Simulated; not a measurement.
# Simulated scanning tunnelling microscopy of two layers of 1T-SnSe₂

Constant-current images of two layers of 1T-SnSe₂, simulated with r²SCAN-D4, 18 × 18 k-points in the plane, at a sample bias of −1.5 V and +1.5 V. Heights count from the topmost atom.

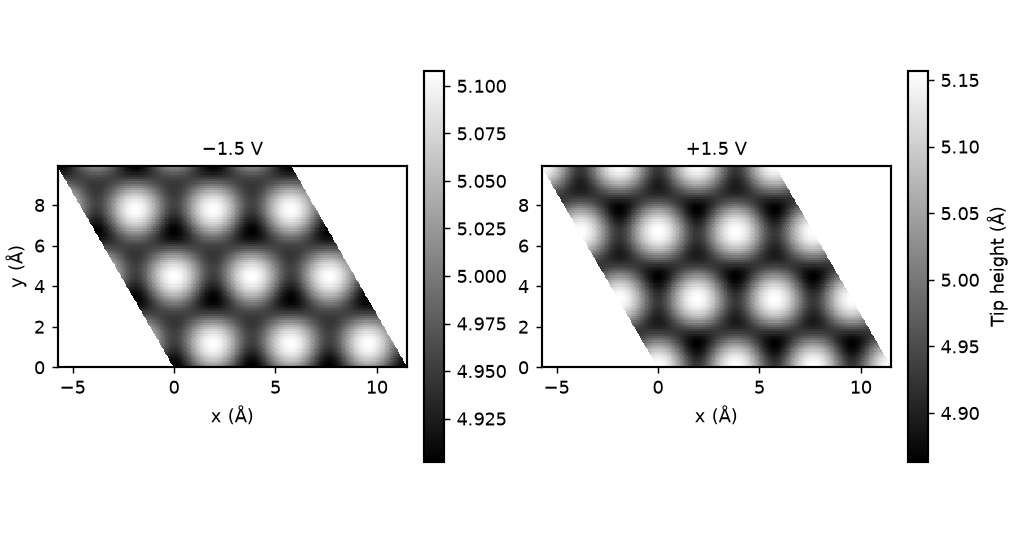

At −1.5 V, where electrons tunnel out of filled states of the sample, the tip stands highest over a Se atom of the outermost layer, and its height varies by 0.21 Å. At +1.5 V, where electrons tunnel into empty states of the sample, the tip stands highest between the atoms, and its height varies by 0.29 Å. The images rest on the density of states at the tip's centre (Tersoff–Hamann), without a real tip's shape or forces.

Run time: 43 s on 4 threads of Intel Xeon Platinum 8375C at 2.90GHz (Ice Lake), shared host (SCF and DOS, r2SCAN-D4, SnSe2, 6 atoms, k-mesh 18×18×1, cutoff 500 eV).
